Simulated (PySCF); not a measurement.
# C3H6BNO2: core binding energies at several levels of theory, part 2 of 4

PySCF 2.14.0. Atoms count from 0.

## 5. Core holes by ΔSCF: PBE0, X2C

What the job is given:

```
{"job": {"kind": "xps", "xc": "PBE0"}, "charge": 0, "multiplicity": 1}
N     -3.421678     0.854300     0.658312
C     -2.452176     0.286786     0.379030
C     -1.215451    -0.399035     0.022326
C     -0.025365     0.549026    -0.137918
B      1.327607    -0.188129    -0.497168
O      1.321844    -1.540758    -0.617184
O      2.505540     0.470550    -0.692980
H     -1.003190    -1.159495     0.790256
H     -1.388449    -0.960253    -0.909585
H     -0.247504     1.298606    -0.918014
H      0.115731     1.133288     0.788748
H      2.195505    -1.884075    -0.837226
H      2.440562     1.424095    -0.592961
```

With the program's defaults for keys left out, this is: delta-SCF UKS PBE0, pcX-2 on the ionised atom, pcseg-1 elsewhere, spin-free X2C.

Log:

```text
ground state, core basis on atom 0 (N), 159 functions
  cycle   1  E = -347.68177843  |g| = 8.62e-01
  cycle   2  E = -347.43801820  |g| = 1.40e+00
  cycle   3  E = -347.81352447  |g| = 2.84e-01
  cycle   4  E = -347.82982382  |g| = 7.25e-02
  cycle   5  E = -347.83083172  |g| = 1.79e-02
  cycle   6  E = -347.83090387  |g| = 3.65e-03
  cycle   7  E = -347.83090732  |g| = 1.05e-03
  cycle   8  E = -347.83090649  |g| = 2.84e-04
  E(ground) = -347.83132135 Eh
hole in N 1s of atom 0
  cycle   1  E = -332.27670526  |g| = 1.85e+00
  cycle   2  E = -330.74949227  |g| = 2.38e+00
  cycle   3  E = -332.80857143  |g| = 5.73e-01
  cycle   4  E = -332.92621211  |g| = 3.27e-01
  cycle   5  E = -332.96186501  |g| = 1.18e-01
  cycle   6  E = -332.96684289  |g| = 2.64e-02
  cycle   7  E = -332.96722657  |g| = 9.46e-03
  cycle   8  E = -332.96731251  |g| = 5.62e-03
  cycle   9  E = -332.96735658  |g| = 3.41e-03
  cycle  10  E = -332.96737531  |g| = 1.46e-03
  cycle  11  E = -332.96737793  |g| = 3.23e-04
  E(ion) = -332.96777869 Eh   <S^2> = 0.7829   hole on atom = 1.000   binding energy = 404.458 eV
ground state, core basis on atom 1 (C), 159 functions
  cycle   1  E = -347.82333564  |g| = 6.93e-02
  cycle   2  E = -347.82189388  |g| = 9.08e-02
  cycle   3  E = -347.82335658  |g| = 3.72e-02
  cycle   4  E = -347.82365459  |g| = 2.13e-03
  cycle   5  E = -347.82365536  |g| = 3.00e-04
  E(ground) = -347.82414628 Eh
hole in C 1s of atom 1
  cycle   1  E = -336.57076317  |g| = 1.51e+00
  cycle   2  E = -333.44220229  |g| = 2.56e+00
  cycle   3  E = -336.75152579  |g| = 8.57e-01
  cycle   4  E = -336.98173691  |g| = 5.50e-01
  cycle   5  E = -337.07450787  |g| = 2.44e-01
  cycle   6  E = -337.09812434  |g| = 7.49e-02
  cycle   7  E = -337.10069360  |g| = 1.99e-02
  cycle   8  E = -337.10094632  |g| = 7.78e-03
  cycle   9  E = -337.10104290  |g| = 5.18e-03
  cycle  10  E = -337.10111056  |g| = 3.63e-03
  cycle  11  E = -337.10115198  |g| = 1.50e-03
  cycle  12  E = -337.10115552  |g| = 3.41e-04
  E(ion) = -337.10159024 Eh   <S^2> = 0.7995   hole on atom = 1.000   binding energy = 291.776 eV
ground state, core basis on atom 2 (C), 159 functions
  cycle   1  E = -347.81880933  |g| = 5.89e-02
  cycle   2  E = -347.81880305  |g| = 1.70e-02
  cycle   3  E = -347.81880720  |g| = 1.66e-02
  cycle   4  E = -347.81886320  |g| = 5.07e-03
  cycle   5  E = -347.81886895  |g| = 3.97e-04
  E(ground) = -347.81932216 Eh
hole in C 1s of atom 2
  cycle   1  E = -336.54898410  |g| = 1.52e+00
  cycle   2  E = -335.95837899  |g| = 1.77e+00
  cycle   3  E = -336.92494080  |g| = 6.33e-01
  cycle   4  E = -337.01563668  |g| = 4.35e-01
  cycle   5  E = -337.09694434  |g| = 4.60e-02
  cycle   6  E = -337.09777895  |g| = 1.75e-02
  cycle   7  E = -337.09789161  |g| = 6.13e-03
  cycle   8  E = -337.09790805  |g| = 1.66e-03
  cycle   9  E = -337.09791082  |g| = 7.97e-04
  cycle  10  E = -337.09791121  |g| = 5.50e-04
  cycle  11  E = -337.09791230  |g| = 1.78e-04
  E(ion) = -337.09836171 Eh   <S^2> = 0.7626   hole on atom = 1.000   binding energy = 291.732 eV
ground state, core basis on atom 3 (C), 159 functions
  cycle   1  E = -347.81780320  |g| = 5.87e-02
  cycle   2  E = -347.81778173  |g| = 1.76e-02
  cycle   3  E = -347.81773016  |g| = 2.35e-02
  cycle   4  E = -347.81784253  |g| = 7.09e-03
  cycle   5  E = -347.81785363  |g| = 4.36e-04
  E(ground) = -347.81835594 Eh
hole in C 1s of atom 3
  cycle   1  E = -336.58563715  |g| = 1.52e+00
  cycle   2  E = -336.17024748  |g| = 1.64e+00
  cycle   3  E = -337.08552240  |g| = 3.63e-01
  cycle   4  E = -337.08660225  |g| = 3.53e-01
  cycle   5  E = -337.13969290  |g| = 5.87e-02
  cycle   6  E = -337.14100011  |g| = 2.16e-02
  cycle   7  E = -337.14117394  |g| = 3.50e-03
  cycle   8  E = -337.14118160  |g| = 1.75e-03
  cycle   9  E = -337.14118320  |g| = 1.15e-03
  cycle  10  E = -337.14118408  |g| = 3.42e-04
  E(ion) = -337.14167772 Eh   <S^2> = 0.7626   hole on atom = 1.000   binding energy = 290.527 eV
ground state, core basis on atom 4 (B), 159 functions
  cycle   1  E = -347.81777520  |g| = 4.89e-02
  cycle   2  E = -347.81778843  |g| = 2.16e-02
  cycle   3  E = -347.81784835  |g| = 1.41e-02
  cycle   4  E = -347.81788693  |g| = 3.24e-03
  cycle   5  E = -347.81788930  |g| = 9.57e-04
  cycle   6  E = -347.81788855  |g| = 1.95e-04
  E(ground) = -347.81830652 Eh
hole in B 1s of atom 4
  cycle   1  E = -340.17397763  |g| = 1.18e+00
  cycle   2  E = -338.07323046  |g| = 1.86e+00
  cycle   3  E = -340.32743535  |g| = 6.38e-01
  cycle   4  E = -340.50965682  |g| = 3.37e-01
  cycle   5  E = -340.53531193  |g| = 2.40e-01
  cycle   6  E = -340.56099305  |g| = 5.78e-02
  cycle   7  E = -340.56237036  |g| = 1.79e-02
  cycle   8  E = -340.56248291  |g| = 5.50e-03
  cycle   9  E = -340.56249588  |g| = 2.24e-03
  cycle  10  E = -340.56249952  |g| = 9.69e-04
  cycle  11  E = -340.56249932  |g| = 6.30e-04
  cycle  12  E = -340.56249993  |g| = 1.51e-04
  E(ion) = -340.56287928 Eh   <S^2> = 0.7645   hole on atom = 1.000   binding energy = 197.430 eV
ground state, core basis on atom 5 (O), 159 functions
  cycle   1  E = -347.84679244  |g| = 9.05e-02
  cycle   2  E = -347.84668969  |g| = 3.41e-02
  cycle   3  E = -347.84661301  |g| = 4.02e-02
  cycle   4  E = -347.84688632  |g| = 2.99e-03
  cycle   5  E = -347.84688892  |g| = 1.22e-03
  cycle   6  E = -347.84688836  |g| = 1.86e-04
  E(ground) = -347.84709075 Eh
hole in O 1s of atom 5
  cycle   1  E = -327.24855578  |g| = 2.23e+00
  cycle   2  E = -327.14407704  |g| = 1.95e+00
  cycle   3  E = -328.01677260  |g| = 3.11e-01
  cycle   4  E = -328.02260316  |g| = 2.45e-01
  cycle   5  E = -328.04530667  |g| = 5.10e-02
  cycle   6  E = -328.04619403  |g| = 2.44e-02
  cycle   7  E = -328.04643191  |g| = 3.70e-03
  cycle   8  E = -328.04643725  |g| = 1.40e-03
  cycle   9  E = -328.04643810  |g| = 4.16e-04
  E(ion) = -328.04664068 Eh   <S^2> = 0.7574   hole on atom = 1.000   binding energy = 538.798 eV
```

It took 41 s on 1 thread of Arm Neoverse V2, shared host; peak memory 0.69 GiB.

The holes in one table. −ε is the ground-state orbital energy:

```csv
hole,stands for,environment,ΔSCF (eV),−ε (eV),⟨S²⟩
N1s on N0,N0,nitrile nitrogen,404.46,391.4,0.783
C1s on C1,C1,nitrile carbon,291.78,279.2,0.800
C1s on C2,C2,sp3 CH2 α to a nitrile,291.73,279.7,0.763
C1s on C3,C3,sp3 CH2 bonded to B,290.53,278.7,0.763
B1s on B4,B4,"boron bonded to C, 2 O",197.43,185.9,0.764
O1s on O5,"O5, O6","oxygen bonded to B, H",538.80,523.7,0.757
```

Each hole run stands for the others of its class of like atoms.

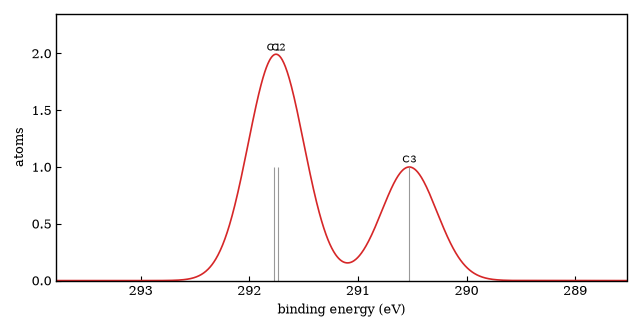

The C1s photoelectron lines, weighted by the number of atoms. Lines are broadened to a width of 0.60 eV (Gaussian).

## 6. Core-electron binding energies: PBE, X2C

Settings changed since step 5:

```diff
@@ -1,2 +1,2 @@
-{"job": {"kind": "xps", "xc": "PBE0"}, "charge": 0, "multiplicity": 1}
+{"job": {"kind": "xps", "xc": "PBE"}, "charge": 0, "multiplicity": 1}
 N     -3.421678     0.854300     0.658312
```

Method: delta-SCF UKS PBE, pcX-2 on the ionised atom, pcseg-1 elsewhere, spin-free X2C.

Log:

```text
ground state, core basis on atom 0 (N), 159 functions
  cycle   1  E = -347.61679970  |g| = 1.00e+00
  cycle   2  E = -346.97588067  |g| = 2.02e+00
  cycle   3  E = -347.75840711  |g| = 5.13e-01
  cycle   4  E = -347.81459523  |g| = 1.26e-01
  cycle   5  E = -347.81744337  |g| = 4.88e-02
  cycle   6  E = -347.81795794  |g| = 1.17e-02
  cycle   7  E = -347.81798638  |g| = 3.85e-03
  cycle   8  E = -347.81798952  |g| = 1.91e-03
  cycle   9  E = -347.81798944  |g| = 2.91e-04
  E(ground) = -347.81851815 Eh
hole in N 1s of atom 0
  cycle   1  E = -332.28083185  |g| = 1.86e+00
  cycle   2  E = -326.07700740  |g| = 3.27e+00
  cycle   3  E = -331.92200385  |g| = 1.47e+00
  cycle   4  E = -332.71488092  |g| = 7.97e-01
  cycle   5  E = -332.87848193  |g| = 4.76e-01
  cycle   6  E = -332.96229120  |g| = 1.17e-01
  cycle   7  E = -332.97115928  |g| = 4.16e-02
  cycle   8  E = -332.97169503  |g| = 2.09e-02
  cycle   9  E = -332.97191017  |g| = 5.48e-03
  cycle  10  E = -332.97192255  |g| = 2.25e-03
  cycle  11  E = -332.97192522  |g| = 1.07e-03
  cycle  12  E = -332.97192693  |g| = 4.50e-04
  E(ion) = -332.97244229 Eh   <S^2> = 0.7717   hole on atom = 1.000   binding energy = 403.982 eV
ground state, core basis on atom 1 (C), 159 functions
  cycle   1  E = -347.80994444  |g| = 8.57e-02
  cycle   2  E = -347.80488970  |g| = 1.60e-01
  cycle   3  E = -347.80953396  |g| = 6.33e-02
  cycle   4  E = -347.81040426  |g| = 6.88e-03
  cycle   5  E = -347.81041555  |g| = 9.00e-04
  cycle   6  E = -347.81041772  |g| = 4.16e-04
  E(ground) = -347.81104246 Eh
hole in C 1s of atom 1
  cycle   1  E = -336.57509778  |g| = 1.52e+00
  cycle   2  E = -328.74456405  |g| = 3.27e+00
  cycle   3  E = -331.97938558  |g| = 2.14e+00
  cycle   4  E = -336.47834632  |g| = 1.20e+00
  cycle   5  E = -337.08292910  |g| = 2.49e-01
  cycle   6  E = -337.06335711  |g| = 2.74e-01
  cycle   7  E = -337.10268688  |g| = 1.11e-01
  cycle   8  E = -337.10787012  |g| = 4.57e-02
  cycle   9  E = -337.10872134  |g| = 1.68e-02
  cycle  10  E = -337.10883167  |g| = 8.48e-03
  cycle  11  E = -337.10886104  |g| = 2.28e-03
  cycle  12  E = -337.10886491  |g| = 6.45e-04
  cycle  13  E = -337.10886435  |g| = 2.83e-04
  E(ion) = -337.10942056 Eh   <S^2> = 0.7759   hole on atom = 1.000   binding energy = 291.206 eV
ground state, core basis on atom 2 (C), 159 functions
  cycle   1  E = -347.80558236  |g| = 7.33e-02
  cycle   2  E = -347.80549362  |g| = 2.69e-02
  cycle   3  E = -347.80540952  |g| = 3.34e-02
  cycle   4  E = -347.80562861  |g| = 1.20e-02
  cycle   5  E = -347.80565859  |g| = 1.67e-03
  cycle   6  E = -347.80566035  |g| = 4.31e-04
  E(ground) = -347.80622848 Eh
hole in C 1s of atom 2
  cycle   1  E = -336.55116984  |g| = 1.53e+00
  cycle   2  E = -334.67964631  |g| = 2.55e+00
  cycle   3  E = -336.54469498  |g| = 1.10e+00
  cycle   4  E = -336.88479204  |g| = 6.96e-01
  cycle   5  E = -337.09538877  |g| = 1.25e-01
  cycle   6  E = -337.09983971  |g| = 7.71e-02
  cycle   7  E = -337.10196282  |g| = 1.97e-02
  cycle   8  E = -337.10210817  |g| = 7.22e-03
  cycle   9  E = -337.10212662  |g| = 3.12e-03
  cycle  10  E = -337.10213073  |g| = 4.58e-04
  E(ion) = -337.10269755 Eh   <S^2> = 0.7602   hole on atom = 1.000   binding energy = 291.258 eV
ground state, core basis on atom 3 (C), 159 functions
  cycle   1  E = -347.80487225  |g| = 7.27e-02
  cycle   2  E = -347.80477611  |g| = 2.55e-02
  cycle   3  E = -347.80443481  |g| = 4.68e-02
  cycle   4  E = -347.80486194  |g| = 1.70e-02
  cycle   5  E = -347.80492697  |g| = 1.15e-03
  cycle   6  E = -347.80492744  |g| = 2.97e-04
  E(ground) = -347.80555620 Eh
hole in C 1s of atom 3
  cycle   1  E = -336.58676002  |g| = 1.53e+00
  cycle   2  E = -335.39809738  |g| = 2.16e+00
  cycle   3  E = -336.95317604  |g| = 6.58e-01
  cycle   4  E = -336.87568265  |g| = 7.61e-01
  cycle   5  E = -337.13302204  |g| = 1.62e-01
  cycle   6  E = -337.14266686  |g| = 6.86e-02
  cycle   7  E = -337.14434612  |g| = 1.41e-02
  cycle   8  E = -337.14442566  |g| = 5.87e-03
  cycle   9  E = -337.14443602  |g| = 2.63e-03
  cycle  10  E = -337.14443870  |g| = 4.10e-04
  E(ion) = -337.14506460 Eh   <S^2> = 0.7603   hole on atom = 1.000   binding energy = 290.087 eV
ground state, core basis on atom 4 (B), 159 functions
  cycle   1  E = -347.80488858  |g| = 5.91e-02
  cycle   2  E = -347.80479984  |g| = 3.08e-02
  cycle   3  E = -347.80484349  |g| = 2.82e-02
  cycle   4  E = -347.80499444  |g| = 7.34e-03
  cycle   5  E = -347.80500190  |g| = 2.24e-03
  cycle   6  E = -347.80500327  |g| = 6.90e-04
  cycle   7  E = -347.80500414  |g| = 1.85e-04
  E(ground) = -347.80555641 Eh
hole in B 1s of atom 4
  cycle   1  E = -340.17652784  |g| = 1.19e+00
  cycle   2  E = -337.01353211  |g| = 2.31e+00
  cycle   3  E = -339.95000026  |g| = 1.11e+00
  cycle   4  E = -340.43613372  |g| = 5.44e-01
  cycle   5  E = -340.53478064  |g| = 2.77e-01
  cycle   6  E = -340.56900691  |g| = 8.44e-02
  cycle   7  E = -340.57133185  |g| = 4.25e-02
  cycle   8  E = -340.57192229  |g| = 1.73e-02
  cycle   9  E = -340.57203280  |g| = 6.68e-03
  cycle  10  E = -340.57205119  |g| = 1.38e-03
  cycle  11  E = -340.57205241  |g| = 4.56e-04
  E(ion) = -340.57254905 Eh   <S^2> = 0.7637   hole on atom = 1.000   binding energy = 196.820 eV
ground state, core basis on atom 5 (O), 159 functions
  cycle   1  E = -347.83370301  |g| = 1.14e-01
  cycle   2  E = -347.83321899  |g| = 5.94e-02
  cycle   3  E = -347.83252591  |g| = 8.60e-02
  cycle   4  E = -347.83381111  |g| = 1.42e-02
  cycle   5  E = -347.83384940  |g| = 4.17e-03
  cycle   6  E = -347.83385496  |g| = 6.23e-04
  cycle   7  E = -347.83385397  |g| = 2.47e-04
  E(ground) = -347.83410640 Eh
hole in O 1s of atom 5
  cycle   1  E = -327.24474985  |g| = 2.24e+00
  cycle   2  E = -323.94476242  |g| = 2.86e+00
  cycle   3  E = -326.83082052  |g| = 1.53e+00
  cycle   4  E = -327.75601651  |g| = 8.18e-01
  cycle   5  E = -327.95592664  |g| = 4.27e-01
  cycle   6  E = -328.03922148  |g| = 1.12e-01
  cycle   7  E = -328.04389710  |g| = 5.58e-02
  cycle   8  E = -328.04510340  |g| = 1.35e-02
  cycle   9  E = -328.04517104  |g| = 3.41e-03
  cycle  10  E = -328.04517524  |g| = 1.12e-03
  cycle  11  E = -328.04517632  |g| = 3.86e-04
  E(ion) = -328.04542255 Eh   <S^2> = 0.7560   hole on atom = 1.000   binding energy = 538.478 eV
```

Wall time 22 s (1 thread of Arm Neoverse V2, shared host); peak memory 0.59 GiB.

Binding energies by hole, beside the orbital energy of the ground state; the difference holds orbital relaxation and, for a density functional, its self-interaction error:

| hole | stands for | environment | ΔSCF (eV) | −ε (eV) | ⟨S²⟩ |
| --- | --- | --- | --- | --- | --- |
| N1s on N0 | N0 | nitrile nitrogen | 403.98 | 380.4 | 0.772 |
| C1s on C1 | C1 | nitrile carbon | 291.21 | 269.8 | 0.776 |
| C1s on C2 | C2 | sp3 CH2 α to a nitrile | 291.26 | 270.4 | 0.760 |
| C1s on C3 | C3 | sp3 CH2 bonded to B | 290.09 | 269.4 | 0.760 |
| B1s on B4 | B4 | boron bonded to C, 2 O | 196.82 | 178.2 | 0.764 |
| O1s on O5 | O5, O6 | oxygen bonded to B, H | 538.48 | 511.2 | 0.756 |

Each hole run stands for the others of its class of like atoms.

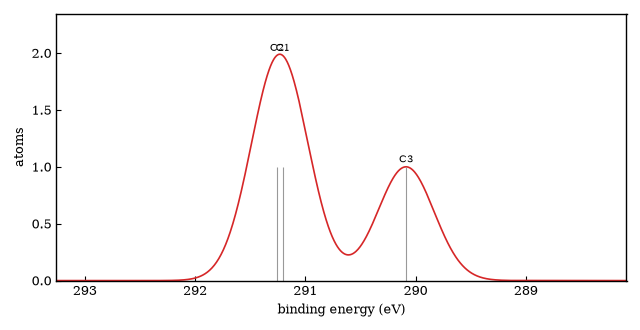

The C1s photoelectron lines, weighted by the number of atoms. Lines are broadened to a width of 0.60 eV (Gaussian).

## 7. X-ray photoelectron lines: HF, X2C

Settings changed since step 6:

```diff
@@ -1,2 +1,2 @@
-{"job": {"kind": "xps", "xc": "PBE"}, "charge": 0, "multiplicity": 1}
+{"job": {"kind": "xps", "xc": "HF"}, "charge": 0, "multiplicity": 1}
 N     -3.421678     0.854300     0.658312
```

Level: delta-SCF UKS HF, pcX-2 on the ionised atom, pcseg-1 elsewhere, spin-free X2C.

Log:

```text
ground state, core basis on atom 0 (N), 159 functions
  cycle   1  E = -346.03363552  |g| = 7.95e-01
  cycle   2  E = -346.13241890  |g| = 5.76e-01
  cycle   3  E = -346.19788955  |g| = 1.05e-01
  cycle   4  E = -346.20088097  |g| = 4.56e-02
  cycle   5  E = -346.20135842  |g| = 8.29e-03
  cycle   6  E = -346.20138548  |g| = 2.82e-03
  cycle   7  E = -346.20138862  |g| = 7.36e-04
  cycle   8  E = -346.20138879  |g| = 1.81e-04
  E(ground) = -346.20138879 Eh
hole in N 1s of atom 0
  cycle   1  E = -330.62909083  |g| = 1.82e+00
  cycle   2  E = -330.90614256  |g| = 1.20e+00
  cycle   3  E = -331.30507246  |g| = 2.11e-01
  cycle   4  E = -331.32194374  |g| = 5.31e-02
  cycle   5  E = -331.32386742  |g| = 2.57e-02
  cycle   6  E = -331.32565545  |g| = 1.98e-02
  cycle   7  E = -331.32741028  |g| = 1.43e-02
  cycle   8  E = -331.32861268  |g| = 7.35e-03
  cycle   9  E = -331.32873724  |g| = 1.81e-03
  cycle  10  E = -331.32874097  |g| = 7.62e-04
  cycle  11  E = -331.32874176  |g| = 2.79e-04
  E(ion) = -331.32874176 Eh   <S^2> = 0.9374   hole on atom = 1.000   binding energy = 404.705 eV
ground state, core basis on atom 1 (C), 159 functions
  cycle   1  E = -346.19446773  |g| = 3.36e-02
  cycle   2  E = -346.19456456  |g| = 1.91e-02
  cycle   3  E = -346.19463343  |g| = 6.32e-03
  cycle   4  E = -346.19464201  |g| = 3.60e-04
  E(ground) = -346.19464201 Eh
hole in C 1s of atom 1
  cycle   1  E = -334.92178525  |g| = 1.49e+00
  cycle   2  E = -335.11786878  |g| = 9.83e-01
  cycle   3  E = -335.41125081  |g| = 3.03e-01
  cycle   4  E = -335.44622581  |g| = 6.01e-02
  cycle   5  E = -335.44897366  |g| = 3.02e-02
  cycle   6  E = -335.45103049  |g| = 2.91e-02
  cycle   7  E = -335.45352023  |g| = 2.86e-02
  cycle   8  E = -335.45780605  |g| = 2.73e-02
  cycle   9  E = -335.45482295  |g| = 7.07e-02
  cycle  10  E = -335.46661892  |g| = 1.18e-02
  cycle  11  E = -335.46751232  |g| = 3.86e-03
  cycle  12  E = -335.46755836  |g| = 9.27e-04
  cycle  13  E = -335.46756145  |g| = 2.48e-04
  E(ion) = -335.46756145 Eh   <S^2> = 1.3442   hole on atom = 1.000   binding energy = 291.899 eV
ground state, core basis on atom 2 (C), 159 functions
  cycle   1  E = -346.18954551  |g| = 2.79e-02
  cycle   2  E = -346.18964036  |g| = 5.01e-03
  cycle   3  E = -346.18964688  |g| = 2.00e-03
  cycle   4  E = -346.18964794  |g| = 4.10e-04
  E(ground) = -346.18964794 Eh
hole in C 1s of atom 2
  cycle   1  E = -334.90331727  |g| = 1.50e+00
  cycle   2  E = -335.23634015  |g| = 7.84e-01
  cycle   3  E = -335.43821128  |g| = 1.69e-01
  cycle   4  E = -335.44789007  |g| = 7.69e-02
  cycle   5  E = -335.45056518  |g| = 1.76e-02
  cycle   6  E = -335.45100736  |g| = 1.03e-02
  cycle   7  E = -335.45126766  |g| = 4.63e-03
  cycle   8  E = -335.45132676  |g| = 2.85e-03
  cycle   9  E = -335.45134650  |g| = 2.49e-03
  cycle  10  E = -335.45136730  |g| = 2.37e-03
  cycle  11  E = -335.45143379  |g| = 2.05e-03
  cycle  12  E = -335.45155584  |g| = 1.22e-03
  cycle  13  E = -335.45159766  |g| = 4.93e-04
  cycle  14  E = -335.45159885  |g| = 2.47e-04
  E(ion) = -335.45159885 Eh   <S^2> = 0.8159   hole on atom = 1.000   binding energy = 292.197 eV
ground state, core basis on atom 3 (C), 159 functions
  cycle   1  E = -346.18843617  |g| = 2.51e-02
  cycle   2  E = -346.18849481  |g| = 5.17e-03
  cycle   3  E = -346.18849858  |g| = 3.43e-03
  cycle   4  E = -346.18850117  |g| = 6.41e-04
  cycle   5  E = -346.18850127  |g| = 1.38e-04
  E(ground) = -346.18850127 Eh
hole in C 1s of atom 3
  cycle   1  E = -334.94490663  |g| = 1.50e+00
  cycle   2  E = -335.29983177  |g| = 7.65e-01
  cycle   3  E = -335.49213397  |g| = 1.12e-01
  cycle   4  E = -335.49705980  |g| = 3.61e-02
  cycle   5  E = -335.49774653  |g| = 1.74e-02
  cycle   6  E = -335.49814987  |g| = 1.03e-02
  cycle   7  E = -335.49835481  |g| = 5.16e-03
  cycle   8  E = -335.49840839  |g| = 1.74e-03
  cycle   9  E = -335.49841596  |g| = 1.08e-03
  cycle  10  E = -335.49841929  |g| = 9.46e-04
  cycle  11  E = -335.49842324  |g| = 8.58e-04
  cycle  12  E = -335.49842844  |g| = 7.56e-04
  cycle  13  E = -335.49843710  |g| = 5.76e-04
  cycle  14  E = -335.49844326  |g| = 4.06e-04
  E(ion) = -335.49844326 Eh   <S^2> = 0.7864   hole on atom = 1.000   binding energy = 290.891 eV
ground state, core basis on atom 4 (B), 159 functions
  cycle   1  E = -346.18810074  |g| = 3.20e-02
  cycle   2  E = -346.18826336  |g| = 7.04e-03
  cycle   3  E = -346.18827339  |g| = 2.76e-03
  cycle   4  E = -346.18827516  |g| = 6.00e-04
  cycle   5  E = -346.18827526  |g| = 2.74e-04
  E(ground) = -346.18827526 Eh
hole in B 1s of atom 4
  cycle   1  E = -338.52952546  |g| = 1.16e+00
  cycle   2  E = -338.81093415  |g| = 4.79e-01
  cycle   3  E = -338.89404185  |g| = 1.42e-01
  cycle   4  E = -338.90159979  |g| = 3.34e-02
  cycle   5  E = -338.90223299  |g| = 1.26e-02
  cycle   6  E = -338.90247661  |g| = 6.48e-03
  cycle   7  E = -338.90256269  |g| = 3.78e-03
  cycle   8  E = -338.90258533  |g| = 2.05e-03
  cycle   9  E = -338.90259478  |g| = 9.10e-04
  cycle  10  E = -338.90259670  |g| = 4.17e-04
  E(ion) = -338.90259670 Eh   <S^2> = 0.7727   hole on atom = 1.000   binding energy = 198.253 eV
ground state, core basis on atom 5 (O), 159 functions
  cycle   1  E = -346.21816813  |g| = 3.37e-02
  cycle   2  E = -346.21824642  |g| = 6.77e-03
  cycle   3  E = -346.21825205  |g| = 4.00e-03
  cycle   4  E = -346.21825468  |g| = 3.79e-04
  E(ground) = -346.21825468 Eh
hole in O 1s of atom 5
  cycle   1  E = -325.62126448  |g| = 2.20e+00
  cycle   2  E = -326.15815327  |g| = 1.10e+00
  cycle   3  E = -326.40897197  |g| = 9.99e-02
  cycle   4  E = -326.41174650  |g| = 2.57e-02
  cycle   5  E = -326.41208574  |g| = 1.46e-02
  cycle   6  E = -326.41225790  |g| = 6.15e-03
  cycle   7  E = -326.41229133  |g| = 2.84e-03
  cycle   8  E = -326.41229715  |g| = 9.17e-04
  cycle   9  E = -326.41229807  |g| = 2.96e-04
  E(ion) = -326.41229807 Eh   <S^2> = 0.7670   hole on atom = 1.000   binding energy = 538.948 eV
```

Run time: 27 s. Hardware: 1 thread of Arm Neoverse V2, shared host; peak memory 0.54 GiB.

Binding energies by hole, beside the orbital energy of the ground state; the difference holds orbital relaxation and, for a density functional, its self-interaction error:

```csv
hole,stands for,environment,ΔSCF (eV),−ε (eV),⟨S²⟩
N1s on N0,N0,nitrile nitrogen,404.71 (doubtful),423.7,0.937
C1s on C1,C1,nitrile carbon,291.90 (doubtful),306.8,1.344
C1s on C2,C2,sp3 CH2 α to a nitrile,292.20,307.1,0.816
C1s on C3,C3,sp3 CH2 bonded to B,290.89,306.0,0.786
B1s on B4,B4,"boron bonded to C, 2 O",198.25,208.4,0.773
O1s on O5,"O5, O6","oxygen bonded to B, H",538.95,560.5,0.767
```

Each hole run stands for the others of its class of like atoms.

Doubtful: the ion did not converge, its hole moved, or its ⟨S²⟩ is well above 0.75.

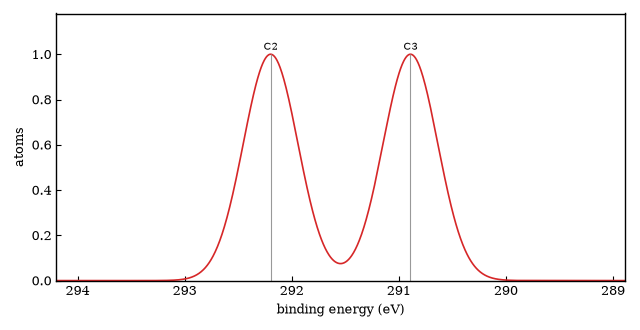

The C1s photoelectron lines, weighted by the number of atoms. Only 2 of the 3 C atoms are covered by sound results. Lines are broadened to a width of 0.60 eV (Gaussian).

(Part 2 of 4 ends here.)
